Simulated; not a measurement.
# Al: properties of a relaxed candidate

The task, for Al: repeat the electronic structure at other levels of theory.

Program: an electronic-structure code. Level of theory: DFT PBE, scalar-relativistic, plane waves, PAW, unless a step names another level. These are calculated values, not measurements.

1 further run of the same task is left out (set aside as unsound or not needed).

### 1 The starting structure

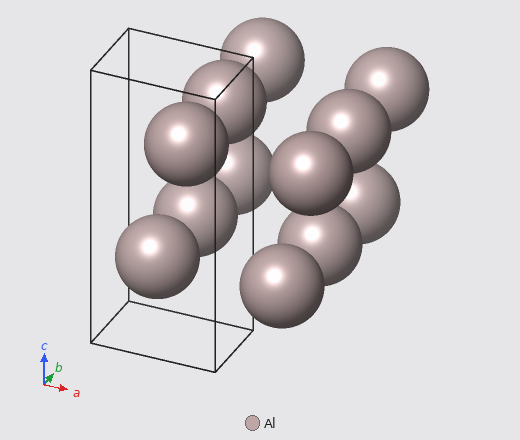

Start, viewed slightly off an axis; aluminium light grey. 2×3×1 cells are drawn.

Structure file:

```cif
data_structure
_symmetry_space_group_name_H-M 'P6_3/mmc'
_symmetry_Int_Tables_number 194
_cell_length_a 2.8510
_cell_length_b 2.8510
_cell_length_c 4.7294
_cell_angle_alpha 90.000
_cell_angle_beta 90.000
_cell_angle_gamma 120.000
_cell_volume 33.29
loop_
_atom_site_label
_atom_site_type_symbol
_atom_site_symmetry_multiplicity
_atom_site_Wyckoff_symbol
_atom_site_fract_x
_atom_site_fract_y
_atom_site_fract_z
_atom_site_occupancy
Al1 Al 2 c 0.66667 0.33333 0.75000 1
```

The cell was relaxed beforehand at this level, from a generated guess; it needn't be the stable form of this composition. At a tolerance of 0.05 Å it has space group P6_3/mmc (No. 194); it has 16.65 Å³/atom, an uncorrected energy of +0.03 eV/atom over the standard state and, on its mesh, gap none (metal).

### 2 The same geometry with r2SCAN

The input, input.yaml:

```yaml
crystal:
  lattice:
    - [1.4254871154, -2.4689900303, 0.0]
    - [1.4254871154, 2.4689900303, 0.0]
    - [0.0, 0.0, 4.7293618874]
  atoms:
    - { symbol: Al, position: [0.333306642, 0.666693358, 0.25] }
    - { symbol: Al, position: [0.666693358, 0.333306642, 0.75] }
basis:
  ecutwfc: 500
kpoints:
  mp_grid: { grid: [22, 22, 12] }
  band_path:
    path:
      - [[0.0, 0.0, 0.0], [2.64e-06, 0.49999934, 0.0], [-0.33332937, 0.66666403, 0.0], [0.0, 0.0, 0.0], [0.0, 0.0, 0.5], [2.64e-06, 0.49999934, 0.5], [-0.33332937, 0.66666403, 0.5], [0.0, 0.0, 0.5]]
      - [[2.64e-06, 0.49999934, 0.5], [2.64e-06, 0.49999934, 0.0]]
      - [[-0.33332937, 0.66666403, 0.5], [-0.33332937, 0.66666403, 0.0]]
    npoints: 14
hamiltonian:
  xc: r2scan
scf:
  occupations: { method: gaussian, width: 0.1 }
  n_extra_bands: 6
output:
  forces: true
  stress: true
  eigenvalues: true
  populations: true
  dos: { projected: true, de: 0.02, nscf_kmesh: { grid: [27, 27, 15] } }
  bader: true
  write_density: true
  write_potential: true
  elf: true
  volumetric_format: npy
```

On the command line:

```bash
$ dft run input.yaml --threads 1 --pin off --max-ram 2560MiB --backend cpu --events-out ev --progress --plain --runs-dir out
```

Standard output (excerpt; [...] marks lines left out):

```text
Warning: RAYON_NUM_THREADS=1 ignored (pool sized by the plan → 1); use --threads N
scf.n_extra_bands = 6 over 3 filled bands (N_el = 6.0): the run solves 9 bands
[...]
Pseudopotentials: kind: paw
Pseudopotential: Al, paw, valence charge 3, recommended cutoff 500 eV (meta_gga), Al.paw
Functional definition: r2SCAN
[...]
Crystal: 2 atoms, lattice volume = 33.290 Å³
Basis set: ecut = 500 eV, 833 PW (Γ), exchange–correlation on 96×96×144 points (64 copies of the dense FFT grid, shifted against one another)
Bands: 9, of which v1, the nominal top of the filled ones, is band 3 counted from 1 (2 counted from 0)
Symmetry: 8 space group operations
Space group: Cmcm (ITA 63), of the structure as read, at distance tolerance 3.2e-5 Å
k-points: 931 of 5808
[...]
SCF iter   1: F=—  HF=-1080.721430 eV  |F-HF|=—  |Δ(HF+E_count)|=         —  Δρ=3.81e-3  dr2=5.39e-3  dr2_τ=7.91e-3  ethr=1.77e-3  ⟨swp⟩=5.2  Hψ=60367  notcnv=0  defer=45
[...]
SCF iter   6: F=-1080.734367 eV  HF=-1080.734367 eV  |F-HF|=4.72e-10  |Δ(HF+E_count)|=   4.69e-8  Δρ=4.32e-6  dr2=6.59e-9  dr2_τ=6.46e-12  ethr=1.67e-9  ⟨swp⟩=9.7  Hψ=42591  notcnv=0
[...]
NSCF: frozen V_eff on 129 k-points
NSCF: frozen V_eff on 1568 k-points
SCF converged after 6 iterations
Free energy (F): -1080.734367 eV
[...]
E sigma→0 (E₀):  -1080.732514 eV
Entropy (-TS):   -0.003705 eV (-1.852 meV/atom)
Fermi energy:    7.890910 eV
[...]
--- Forces (eV/Å), atoms counted from 1 ---
  atom   1  Al     0.00000000    -0.00028659     0.00000000
  atom   2  Al     0.00000000     0.00028659     0.00000000
[...]
--- Stress (GPa, compression-positive) ---
       -3.051347       0.000000       0.000000
        0.000000      -3.050851       0.000000
        0.000000       0.000000      -3.302323
  P = ⅓ Tr σ = -3.1348 GPa (-31.348 kbar)
--- Band table (eV; the first three rows and the last of 931) ---
  k-point 0: bands = ["-3.9028", "2.8207", "3.1583", "19.4132", "19.4136", "19.6703", "19.6705", "20.3819", "22.6876"]
[...]
--- Löwdin populations: 2 sites ---
  site symbol       q [e]
     0     Al      2.9461
     1     Al      2.9461
  spilling = 0.017977 (of n_electrons = 6.000000)
--- Bader charges: 2 sites ---
  site symbol  charge [e]  shift [e]
     0     Al      0.0000     0.0000
     1     Al      0.0000     0.0000
  estimated error of the sums over rays = 5.2e-5 e
```

Run time: 75 s. Hardware: 1 thread of Arm Neoverse V1, shared host; peak memory 0.76 GiB.

Per atom:

```csv
atom,Löwdin electrons,Bader charge (e),Bader volume (Å³)
Al1,2.95,+0.00,16.6
Al2,2.95,+0.00,16.6
```

bands.tsv at the labelled points (eV, zero at the Fermi level; the bands nearest the Fermi level):

```
point  band 1  band 2  band 3  band 4  band 5  band 6  band 7
    Γ  -11.79   -5.07   -4.73   11.52   11.52   11.78   11.78
    M   -5.51   -5.47    0.60    1.11    1.43    1.85    6.16
    K   -3.49   -3.49   -3.39    2.52    2.57    2.57    4.11
    Γ  -11.79   -5.07   -4.73   11.52   11.52   11.78   11.78
    A  -10.04  -10.04    3.33    3.33   12.65   12.65   12.65
    L   -4.20   -4.20   -3.31   -3.31    7.66    7.66    7.91
    H   -2.49   -2.49   -1.74   -1.74   -0.81   -0.81   10.54
    A  -10.04  -10.04    3.33    3.33   12.65   12.65   12.65
    L   -4.20   -4.20   -3.31   -3.31    7.66    7.66    7.91
    M   -5.51   -5.47    0.60    1.11    1.43    1.85    6.16
    H   -2.49   -2.49   -1.74   -1.74   -0.81   -0.81   10.54
    K   -3.49   -3.49   -3.39    2.52    2.57    2.57    4.11
```

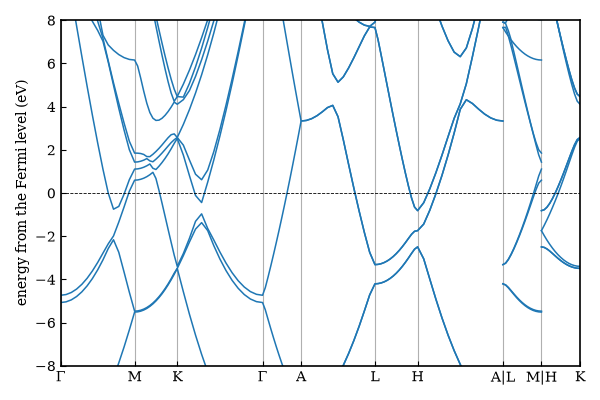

Bands along the path.

States per cell in windows of 1 eV, from dos.tsv and pdos.tsv (zero at the Fermi level):

```csv
from,to,total,Al 3s,Al 3p
-8,-7,0.46,0.14,0.31
-7,-6,0.51,0.15,0.36
-6,-5,0.57,0.16,0.41
-5,-4,0.66,0.15,0.50
-4,-3,0.60,0.12,0.47
-3,-2,0.63,0.22,0.40
-2,-1,0.76,0.23,0.51
-1,0,0.74,0.22,0.48
0,1,0.83,0.25,0.53
1,2,0.84,0.23,0.55
2,3,0.83,0.19,0.55
3,4,0.85,0.19,0.53
```

The solved bands begin to run out at 4.5 eV, so nothing above is shown.

A further 1 or so states lie below the table's range.

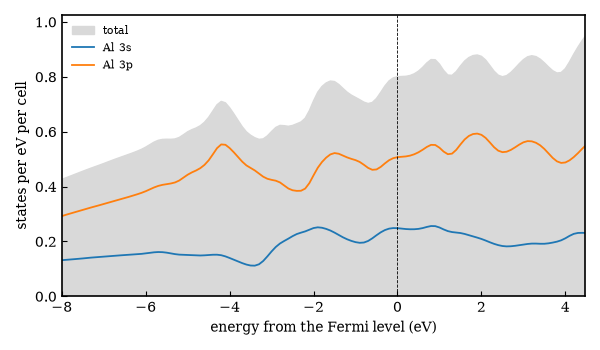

Total and projected density of states, smoothed over about 0.40 eV.

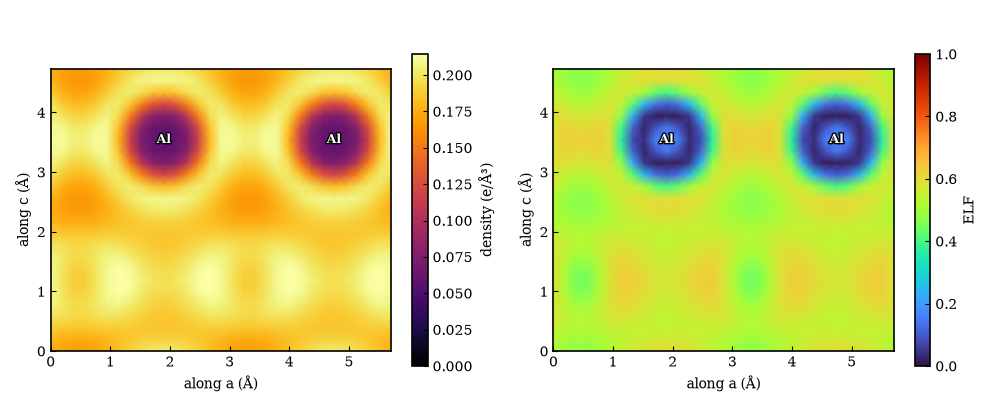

Density (left) and ELF (right) in a lattice plane of the grid's cell (edges 2.85 and 4.73 Å, at 0.333 of the third edge), which holds Al. Only atoms in the plane are labelled. Both are smooth fields of the valence electrons: close to the nuclei they are not physical.

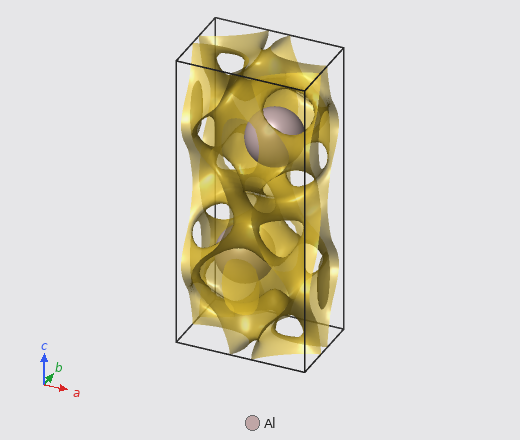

Surface of ELF = 0.57, drawn in one cell.

Maxima of ELF outside the ion cores: 0.63 on the Al–Al line, 1.2 Å from Al.

### 3 Changed: mp_grid.grid [18, 18, 10]

The input, input.yaml:

```yaml
crystal:
  lattice:
    - [1.4254871154, -2.4689900303, 0.0]
    - [1.4254871154, 2.4689900303, 0.0]
    - [0.0, 0.0, 4.7293618874]
  atoms:
    - { symbol: Al, position: [0.333306642, 0.666693358, 0.25] }
    - { symbol: Al, position: [0.666693358, 0.333306642, 0.75] }
basis:
  ecutwfc: 500
kpoints:
  mp_grid: { grid: [18, 18, 10] }
hamiltonian:
  xc: r2scan
scf:
  occupations: { method: gaussian, width: 0.1 }
output:
  forces: true
  eigenvalues: true
  stress: true
```

On the command line:

```bash
$ dft run input.yaml --threads 1 --pin off --max-ram 2560MiB --backend cpu --events-out ev --progress --plain --runs-dir out
```

Standard output (excerpt; [...] marks lines left out):

```text
Warning: RAYON_NUM_THREADS=1 ignored (pool sized by the plan → 1); use --threads N
[...]
[... 3 set-up lines as earlier in the session ...]
[...]
Crystal: 2 atoms, lattice volume = 33.290 Å³
Basis set: ecut = 500 eV, 833 PW (Γ), exchange–correlation on 96×96×144 points (64 copies of the dense FFT grid, shifted against one another)
Bands: 7, of which v1, the nominal top of the filled ones, is band 3 counted from 1 (2 counted from 0)
[... 2 set-up lines as earlier in the session ...]
k-points: 546 of 3240
[...]
SCF iter   1: F=—  HF=-1080.715760 eV  |F-HF|=—  |Δ(HF+E_count)|=         —  Δρ=3.85e-3  dr2=5.50e-3  dr2_τ=7.93e-3  ethr=1.77e-3  ⟨swp⟩=5.3  Hψ=30706  notcnv=0
[...]
SCF iter   6: F=-1080.728792 eV  HF=-1080.728792 eV  |F-HF|=5.75e-10  |Δ(HF+E_count)|=   4.76e-8  Δρ=4.75e-6  dr2=8.00e-9  dr2_τ=8.00e-12  ethr=1.67e-9  ⟨swp⟩=4.2  Hψ=12163  notcnv=0
[...]
SCF converged after 6 iterations
Free energy (F): -1080.728792 eV
[...]
E sigma→0 (E₀):  -1080.726079 eV
Entropy (-TS):   -0.005426 eV (-2.713 meV/atom)
Fermi energy:    7.884025 eV
[...]
--- Forces (eV/Å), atoms counted from 1 ---
  atom   1  Al     0.00000000    -0.00028546     0.00000000
  atom   2  Al     0.00000000     0.00028546     0.00000000
[...]
--- Stress (GPa, compression-positive) ---
       -3.245037       0.000000       0.000000
        0.000000      -3.245076       0.000000
        0.000000       0.000000      -2.994998
  P = ⅓ Tr σ = -3.1617 GPa (-31.617 kbar)
--- Band table (eV; the first three rows and the last of 546) ---
  k-point 0: bands = ["-3.9026", "2.8209", "3.1585", "19.4132", "19.4136", "19.6702", "19.6704"]
[...]
```

Run time: 15 s. Hardware: 1 thread of Arm Neoverse V1, shared host; peak memory 0.51 GiB.

```csv
run,ending,energy change,pressure (GPa),gap (eV),force (eV/Å),cycles,time
step 2,converged,0,-3.1,0.00,0.00,6,75 s
variant,converged,+2.8 meV/atom,-3.2,0.00,0.00,6,15 s
```

Changing the k-point mesh moves the energy by +2.8 meV/atom. The energy is not variational in the mesh, so the sign tells nothing.

### 4 Comparison of the levels of theory

```csv
level,gap (eV),pressure (GPa),CPU time,against the first
PBE,0.00,0.0,42 s,× 1
r2SCAN,0.00,-3.1,76 s,× 1.8
```

All at the geometry relaxed with the first.

### 5 Outcome

```
                          quantity                 value
                      gap (r2SCAN)          none (metal)
states at the Fermi level (r2SCAN)  0.81 per eV per cell
            Bader charges (r2SCAN)            Al +0.00 e
```

All levels find a metal. At this fixed cell r2SCAN gives -3.1 GPa, so it would relax to a smaller volume.
